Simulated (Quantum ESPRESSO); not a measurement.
# InGaP2 (invented, CuAu-ordered zincblende type): band edges, effective masses and transport, part 2 of 7

Wanted: the gap, valleys, effective masses and constant-relaxation-time transport of InGaP2 (invented, CuAu-ordered zincblende type).

Quantum ESPRESSO 7.5; DFT PBE, scalar-relativistic, plane waves, GBRV ultrasoft pseudopotentials.

So far, gap on the ground-state mesh (eV): step 2 (a first look on a coarse mesh) 1.20.

### Step 3. Relaxation

Gaps and masses hang on the geometry, which is therefore relaxed at this level first.

File relax.in:

```
 &control
    calculation='vc-relax',
    prefix='x',
    outdir='./tmp',
    pseudo_dir='./pseudo',
    tprnfor=.true.,
    tstress=.true.,
    forc_conv_thr=2.0d-05,
    etot_conv_thr=1.0d-07,
    nstep=40,
 /
 &system
    ibrav=0,
    nat=4,
    ntyp=3,
    ecutwfc=45.0,
    ecutrho=270.0,
    occupations='fixed',
    nbnd=23,
 /
 &electrons
    conv_thr=1.0d-11,
    mixing_beta=0.7,
    electron_maxstep=100,
 /
 &ions
 /
 &cell
    press_conv_thr=0.1,
 /
ATOMIC_SPECIES
 Ga     69.7230  Ga.upf
 In    114.8180  In.upf
 P      30.9738  P.upf
CELL_PARAMETERS angstrom
     3.951840000    0.000000000    0.000000000
     0.000000000    3.951840000    0.000000000
     0.000000000    0.000000000    5.588750000
ATOMIC_POSITIONS crystal
 Ga     0.000000000   0.000000000   0.000000000
 In     0.500000000   0.500000000   0.500000000
 P      0.000000000   0.500000000   0.250000000
 P      0.500000000   0.000000000   0.750000000
K_POINTS automatic
 6 6 4 0 0 0
```

On the command line:

```sh
OMP_NUM_THREADS=1 mpirun -n 4 pw.x -nk 4 -in relax.in > relax.out
```

The program printed:

```text
[banner, memory and clock lines left out]
Program PWSCF v.7.5

     Message from routine setup:
     using ibrav=0 with symmetry is DISCOURAGED, use correct ibrav instead

     G-vector sticks info

     bravais-lattice index     =            0
     lattice parameter (alat)  =       7.4679  a.u.
     unit-cell volume          =     588.9928 (a.u.)^3
     number of atoms/cell      =            4
     number of atomic types    =            3
     number of electrons       =        42.00
     number of Kohn-Sham states=           23
     kinetic-energy cutoff     =      45.0000  Ry
     charge density cutoff     =     270.0000  Ry
     scf convergence threshold =      1.0E-11
     mixing beta               =       0.7000
     number of iterations used =            8  plain     mixing
     energy convergence thresh.=      1.0E-07
     force convergence thresh. =      2.0E-05
     press convergence thresh. =      1.0E-01
     Exchange-correlation=  SLA  PW   PBX  PBC
                           (   1   4   3   4   0   0   0)
     nstep                     =           40

     celldm(1)=   7.467895  celldm(2)=   0.000000  celldm(3)=   0.000000
     celldm(4)=   0.000000  celldm(5)=   0.000000  celldm(6)=   0.000000

     crystal axes: (cart. coord. in units of alat)
               a(1) = (   1.000000   0.000000   0.000000 )
               a(2) = (   0.000000   1.000000   0.000000 )
               a(3) = (   0.000000   0.000000   1.414215 )

     reciprocal axes: (cart. coord. in units 2 pi/alat)
               b(1) = (  1.000000  0.000000  0.000000 )
               b(2) = (  0.000000  1.000000  0.000000 )
               b(3) = (  0.000000  0.000000  0.707106 )

     PseudoPot. # 1 for Ga read from file:
     ./pseudo/Ga.upf
     Pseudo is Ultrasoft + core correction, Zval = 19.0
     Using radial grid of  871 points,  6 beta functions with:
                l(1) =   0
                l(2) =   0
                l(3) =   1
                l(4) =   1
                l(5) =   2
                l(6) =   2
     Q(r) pseudized with  8 coefficients,  rinner =    1.250   1.250   1.250
                                                       1.250   1.250

     PseudoPot. # 2 for In read from file:
     ./pseudo/In.upf
     Pseudo is Ultrasoft + core correction, Zval = 13.0
     Using radial grid of  889 points,  6 beta functions with:
                l(1) =   0
                l(2) =   0
                l(3) =   1
                l(4) =   1
                l(5) =   2
                l(6) =   2
     Q(r) pseudized with  6 coefficients,  rinner =    1.400   1.400   1.400
                                                       1.400   1.400

     PseudoPot. # 3 for P  read from file:
     ./pseudo/P.upf
     Pseudo is Ultrasoft + core correction, Zval =  5.0
     Using radial grid of  903 points,  6 beta functions with:
                l(1) =   0
                l(2) =   0
                l(3) =   1
                l(4) =   1
[...]
Q(r) pseudized with  8 coefficients,  rinner =    1.300   1.300   1.300
                                                       1.300   1.300

     atomic species   valence    mass     pseudopotential
     Ga               19.00    69.72300     Ga( 1.00)
     In               13.00   114.81800     In( 1.00)
     P                 5.00    30.97380     P ( 1.00)

      8 Sym. Ops. (no inversion) found

   Cartesian axes

     site n.     atom                  positions (alat units)
         1        Ga     tau(   1) = (   0.0000000   0.0000000   0.0000000  )
         2        In     tau(   2) = (   0.5000000   0.5000000   0.7071073  )
         3        P      tau(   3) = (   0.0000000   0.5000000   0.3535537  )
         4        P      tau(   4) = (   0.5000000   0.0000000   1.0606610  )

     number of k points=    30
                       cart. coord. in units 2pi/alat
        k(    1) = (   0.0000000   0.0000000   0.0000000), wk =   0.0138889
        k(    2) = (   0.0000000   0.0000000   0.1767766), wk =   0.0277778
        k(    3) = (   0.0000000   0.0000000  -0.3535531), wk =   0.0138889
        k(    4) = (   0.0000000   0.1666667   0.0000000), wk =   0.0555556
        k(    5) = (   0.0000000   0.1666667   0.1767766), wk =   0.1111111
        k(    6) = (   0.0000000   0.1666667  -0.3535531), wk =   0.0555556
        k(    7) = (   0.0000000   0.3333333   0.0000000), wk =   0.0555556
        k(    8) = (   0.0000000   0.3333333   0.1767766), wk =   0.1111111
        k(    9) = (   0.0000000   0.3333333  -0.3535531), wk =   0.0555556
        k(   10) = (   0.0000000  -0.5000000   0.0000000), wk =   0.0277778
        k(   11) = (   0.0000000  -0.5000000   0.1767766), wk =   0.0555556
        k(   12) = (   0.0000000  -0.5000000  -0.3535531), wk =   0.0277778
        k(   13) = (   0.1666667   0.1666667   0.0000000), wk =   0.0555556
        k(   14) = (   0.1666667   0.1666667   0.1767766), wk =   0.1111111
        k(   15) = (   0.1666667   0.1666667  -0.3535531), wk =   0.0555556
        k(   16) = (   0.1666667   0.3333333   0.0000000), wk =   0.1111111
[...]
Dense  grid:    44191 G-vectors     FFT dimensions: (  40,  40,  60)

     Smooth grid:    24005 G-vectors     FFT dimensions: (  32,  32,  45)

     Initial potential from superposition of free atoms

     starting charge      39.4997, renormalised to      42.0000
     Starting wfcs are   29 randomized atomic wfcs

     per-process dynamical memory:    69.9 Mb

     Self-consistent Calculation

     iteration #  1     ecut=    45.00 Ry     beta= 0.70
     Davidson diagonalization with overlap
     ethr =  1.00E-02,  avg # of iterations =  5.9

     total energy              =    -498.14742454 Ry
     estimated scf accuracy    <     100.30565445 Ry

     iteration #  2     ecut=    45.00 Ry     beta= 0.70
     Davidson diagonalization with overlap
     ethr =  1.00E-02,  avg # of iterations =  9.3

     total energy              =    -538.80589585 Ry
     estimated scf accuracy    <     431.88733551 Ry

     iteration #  3     ecut=    45.00 Ry     beta= 0.70
     Davidson diagonalization with overlap
     ethr =  1.00E-02,  avg # of iterations =  8.8

     total energy              =    -574.23413529 Ry
     estimated scf accuracy    <      96.02785798 Ry

     iteration #  4     ecut=    45.00 Ry     beta= 0.70
     Davidson diagonalization with overlap
     ethr =  1.00E-02,  avg # of iterations =  4.4

     total energy              =    -581.57808852 Ry
     estimated scf accuracy    <       9.42148872 Ry

     iteration #  5     ecut=    45.00 Ry     beta= 0.70
     Davidson diagonalization with overlap
[...]
k(   29) = (  -0.4900372  -0.4900372   0.1720729), wk =   0.0277778
        k(   30) = (  -0.4900372  -0.4900372  -0.3441458), wk =   0.0138889

     Dense  grid:    47117 G-vectors     FFT dimensions: (  40,  40,  60)

     Smooth grid:    25699 G-vectors     FFT dimensions: (  36,  36,  48)

     Initial potential from superposition of free atoms

     starting charge      39.4997, renormalised to      42.0000
     Starting wfcs are   29 randomized atomic wfcs

     per-process dynamical memory:    74.3 Mb

     Self-consistent Calculation

[...]
c_bands:  1 eigenvalues not converged
     c_bands:  1 eigenvalues not converged
     c_bands:  1 eigenvalues not converged
     c_bands:  1 eigenvalues not converged
     c_bands:  2 eigenvalues not converged
     c_bands:  3 eigenvalues not converged
     c_bands:  3 eigenvalues not converged
[...]
total energy              =    -579.94628381 Ry
[...]
iteration # 16     ecut=    45.00 Ry     beta= 0.70
     Davidson diagonalization with overlap
     ethr =  1.16E-08,  avg # of iterations =  6.8

     total energy              =    -579.94629055 Ry
     estimated scf accuracy    <       0.00000282 Ry

     iteration # 17     ecut=    45.00 Ry     beta= 0.70
     Davidson diagonalization with overlap
     ethr =  6.71E-09,  avg # of iterations =  2.1

     total energy              =    -579.94629059 Ry
     estimated scf accuracy    <       0.00000046 Ry

     iteration # 18     ecut=    45.00 Ry     beta= 0.70
     Davidson diagonalization with overlap
     ethr =  1.09E-09,  avg # of iterations =  3.2

     total energy              =    -579.94629074 Ry
     estimated scf accuracy    <       0.00000008 Ry

     iteration # 19     ecut=    45.00 Ry     beta= 0.70
     Davidson diagonalization with overlap
     ethr =  1.84E-10,  avg # of iterations =  3.3

     total energy              =    -579.94629076 Ry
     estimated scf accuracy    <          5.5E-10 Ry

     iteration # 20     ecut=    45.00 Ry     beta= 0.70
     Davidson diagonalization with overlap
     ethr =  1.32E-12,  avg # of iterations =  8.1

     total energy              =    -579.94629076 Ry
     estimated scf accuracy    <          1.0E-10 Ry

     iteration # 21     ecut=    45.00 Ry     beta= 0.70
     Davidson diagonalization with overlap
     ethr =  2.45E-13,  avg # of iterations =  3.5

     total energy              =    -579.94629076 Ry
     estimated scf accuracy    <          5.1E-11 Ry

     iteration # 22     ecut=    45.00 Ry     beta= 0.70
     Davidson diagonalization with overlap
     ethr =  1.21E-13,  avg # of iterations =  2.3

     total energy              =    -579.94629076 Ry
     estimated scf accuracy    <          3.8E-13 Ry

     iteration # 23     ecut=    45.00 Ry     beta= 0.70
     Davidson diagonalization with overlap
     ethr =  1.00E-13,  avg # of iterations =  1.0

     End of self-consistent calculation

          k = 0.0000 0.0000 0.0000 (  3243 PWs)   bands (ev):

[...]
k = 0.0000 0.0000 0.1721 (  3191 PWs)   bands (ev):

[...]
k = 0.0000 0.0000-0.3441 (  3224 PWs)   bands (ev):

[...]
k =-0.0000 0.1633 0.0000 (  3200 PWs)   bands (ev):

[...]
k =-0.0000 0.1633 0.1721 (  3209 PWs)   bands (ev):

[...]
k =-0.0000 0.1633-0.3441 (  3206 PWs)   bands (ev):

[...]
k =-0.0000 0.3267 0.0000 (  3204 PWs)   bands (ev):

[...]
k =-0.0000 0.3267 0.1721 (  3211 PWs)   bands (ev):

[...]
k =-0.0000 0.3267-0.3441 (  3220 PWs)   bands (ev):

[...]
k = 0.0000-0.4900 0.0000 (  3204 PWs)   bands (ev):

[...]
k = 0.0000-0.4900 0.1721 (  3200 PWs)   bands (ev):

[...]
k = 0.0000-0.4900-0.3441 (  3200 PWs)   bands (ev):

[...]
k = 0.1633 0.1633 0.0000 (  3209 PWs)   bands (ev):

[...]
k = 0.1633 0.1633 0.1721 (  3197 PWs)   bands (ev):

[...]
k = 0.1633 0.1633-0.3441 (  3204 PWs)   bands (ev):

[...]
k = 0.1633 0.3267 0.0000 (  3208 PWs)   bands (ev):

[...]
k = 0.1633 0.3267 0.1721 (  3209 PWs)   bands (ev):

[...]
k = 0.1633 0.3267-0.3441 (  3200 PWs)   bands (ev):

[...]
k = 0.1633-0.4900 0.0000 (  3214 PWs)   bands (ev):

[...]
k = 0.1633-0.4900 0.1721 (  3208 PWs)   bands (ev):

[...]
k = 0.1633-0.4900-0.3441 (  3204 PWs)   bands (ev):

[...]
k = 0.3267 0.3267 0.0000 (  3218 PWs)   bands (ev):

[...]
k = 0.3267 0.3267 0.1721 (  3224 PWs)   bands (ev):

[...]
2.1241   3.4629   4.4022   5.0006   5.2027   9.4474   9.9616

          k = 0.3267 0.3267-0.3441 (  3212 PWs)   bands (ev):

[...]
1.7916   3.6580   3.6905   5.2066   5.4829  10.0935  10.1917

          k = 0.3267-0.4900 0.0000 (  3226 PWs)   bands (ev):

[...]
1.7259   4.3682   4.3685   4.5007   4.8306   9.1044   9.3649

          k = 0.3267-0.4900 0.1721 (  3228 PWs)   bands (ev):

[...]
1.6609   3.8220   3.9685   4.8552   4.9811   9.3169   9.3706

          k = 0.3267-0.4900-0.3441 (  3216 PWs)   bands (ev):

   -87.1081 -87.0907 -87.0906  -7.5548  -7.5487  -7.4779  -7.4408  -7.4400
    -7.1953  -7.1746  -7.0553  -7.0427  -6.9783  -2.4870  -2.4310   0.7302
     1.5736   3.6133   3.8624   4.7979   4.8390  10.5607  10.7166

          k =-0.4900-0.4900 0.0000 (  3192 PWs)   bands (ev):

   -87.1082 -87.0904 -87.0904  -7.5653  -7.5653  -7.4695  -7.4441  -7.4408
    -7.1710  -7.1710  -7.0507  -7.0362  -6.9758  -2.2749  -2.2749   0.3698
     1.3634   4.4073   4.5801   4.5801   4.7693   8.7368   8.7368

          k =-0.4900-0.4900 0.1721 (  3236 PWs)   bands (ev):

   -87.1083 -87.0907 -87.0907  -7.5605  -7.5605  -7.4697  -7.4433  -7.4398
    -7.1806  -7.1806  -7.0510  -7.0364  -6.9753  -2.2372  -2.2372   0.4120
     1.4855   4.1425   4.2410   4.2410   4.2574   9.7133   9.7133

          k =-0.4900-0.4900-0.3441 (  3232 PWs)   bands (ev):

   -87.1081 -87.0908 -87.0908  -7.5553  -7.5553  -7.4698  -7.4424  -7.4387
    -7.1900  -7.1900  -7.0512  -7.0363  -6.9747  -2.1984  -2.1984   0.4569
     1.6374   3.8054   3.9076   3.9610   3.9610  11.4638  11.4639

     highest occupied, lowest unoccupied level (ev):     7.0243    7.8254

!    total energy              =    -579.94629076 Ry
     estimated scf accuracy    <          3.5E-14 Ry

     The total energy is the sum of the following terms:
     one-electron contribution =    -474.05843543 Ry
     hartree contribution      =     257.08783732 Ry
     xc contribution           =     -98.19108073 Ry
     ewald contribution        =    -264.78461191 Ry

     convergence has been achieved in  23 iterations

     Forces acting on atoms (cartesian axes, Ry/au):

     atom    1 type  1   force =     0.00000000    0.00000000    0.00000000
     atom    2 type  2   force =     0.00000000    0.00000000    0.00000000
     atom    3 type  3   force =     0.00000000    0.00000000   -0.00001066
     atom    4 type  3   force =     0.00000000    0.00000000    0.00001066

     Total force =     0.000015     Total SCF correction =     0.000000

     Computing stress (Cartesian axis) and pressure

          total   stress  (Ry/bohr**3)                   (kbar)     P=        1.01
   0.00000660  -0.00000000   0.00000000            0.97       -0.00        0.00
  -0.00000000   0.00000660   0.00000000           -0.00        0.97        0.00
   0.00000000   0.00000000   0.00000735            0.00        0.00        1.08

     XML data file, charge density, pseudopotentials, collected wavefunctions
```

It took 2.8 min on 4 MPI ranks of Arm Neoverse V1, shared host; peak memory 0.13 GiB; 11 min of CPU time.

Step by step:

```csv
step,energy less that of the first step (eV),largest force (eV/Å),volume (Å³)
1,0.0000,1.7833,87.28
2,-0.1981,1.1225,90.30
3,-0.2935,0.5100,92.86
4,-0.3123,0.1405,94.01
5,-0.3140,0.0535,93.95
6,-0.3150,0.0104,93.61
7,-0.3152,0.0130,93.39
8,-0.3152,0.0049,93.32
9,-0.3153,0.0011,93.29
10,-0.3153,0.0041,93.29
11,-0.3153,0.0040,93.32
12,-0.3153,0.0014,93.34
13,-0.3153,0.0003,93.35
14,-0.3369,0.0003,93.35
```

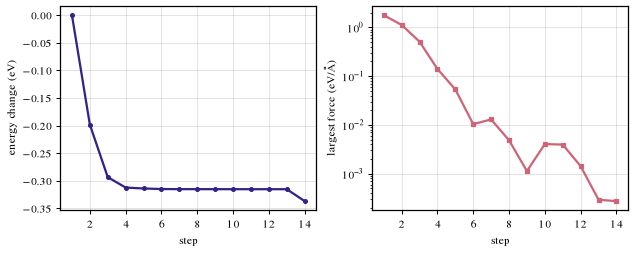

Energy and largest force along the relaxation.

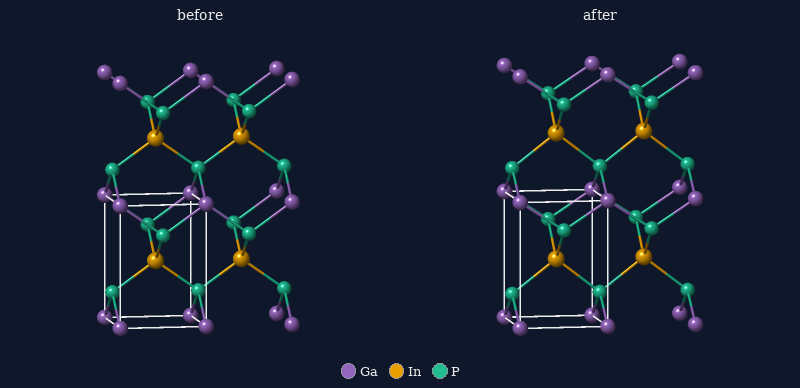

The structure before and after the relaxation, drawn at the same scale.

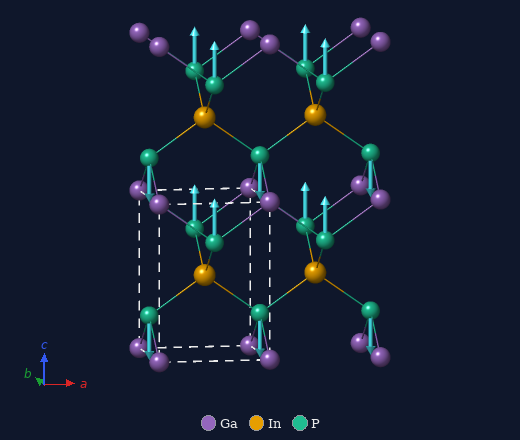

Displacements in the relaxation, exaggerated, measured against the changing cell; the longest in the cell stands for 0.12 Å. 2×1×2 cells are drawn. Some periodic images of atoms are drawn too.

```csv
"conventional cell, symmetrised",before,after,change
a (Å),3.952,4.032,+2.0 %
b (Å),3.952,4.032,+2.0 %
c (Å),5.589,5.742,+2.7 %
volume (Å³/atom),21.82,23.34,+7.0 %
```

The atoms that moved most (Å, as changes of fractional coordinates times the final cell):

```csv
atom,dx,dy,dz,length
P4,0.000,0.000,0.119,0.119
P3,0.000,0.000,-0.119,0.119
```

The relaxed structure:

```cif
data_structure
_symmetry_space_group_name_H-M 'P 1'
_symmetry_Int_Tables_number 1
_cell_length_a 4.0322
_cell_length_b 4.0322
_cell_length_c 5.7415
_cell_angle_alpha 90.000
_cell_angle_beta 90.000
_cell_angle_gamma 90.000
_cell_volume 93.35
loop_
_atom_site_label
_atom_site_type_symbol
_atom_site_fract_x
_atom_site_fract_y
_atom_site_fract_z
_atom_site_occupancy
Ga1 Ga 0.00000 0.00000 0.00000 1
In2 In 0.50000 0.50000 0.50000 1
P3 P 0.00000 0.50000 0.22920 1
P4 P 0.50000 0.00000 0.77080 1
```

This step gave:

```
free energy                  : -7890.5713 eV
energy per atom              : -1972.6428 eV
volume per atom              : 23.34 Å³
pressure                     : 0.1007 GPa
gap on the ground-state mesh : 0.8011 eV
```

The relaxation ends with a largest force of 2.7e-4 eV/Å.

(Continued in part 3 of 7.)

[Launcher and loader lines and one remark on files are left out of these logs.]

[Logs are printed without paths, hosts, clocks, repeated set-up lines and the standing remarks that a program may print on its own settings, such as how far it seeks lower states.]

[Hosts, paths, dates, database ids (printed as entryN), source tags and the programs' standing remarks are cut or masked in the printed files.]
